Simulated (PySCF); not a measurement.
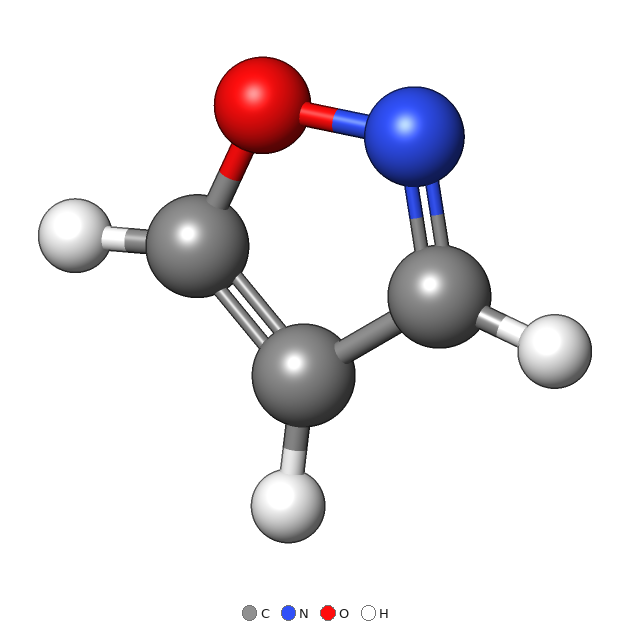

Computed geometry: PBE0-D3(BJ)/def2-SVP optimisation. No frequency run is at hand to confirm it as a minimum. Properties computed with CAM-B3LYP/def2-SVPD, gas phase (PySCF 2.14.0). Excitations: vertical, linear response.

Q: Estimate the dipole moment.

A: 3.08 D.

Q: Give the HOMO–LUMO gap at this level.

A: 9.80 eV.

Q: Give the mean static polarisability at this level.

A: 41.8 bohr³.

Q: Estimate the HOMO energy (Kohn–Sham orbital).

A: −9.26 eV.

Time and hardware: the TDDFT CAM-B3LYP/def2-SVPD run behind this (8 atoms in its input) took 22 s (wall time) on one thread (processor not recorded).
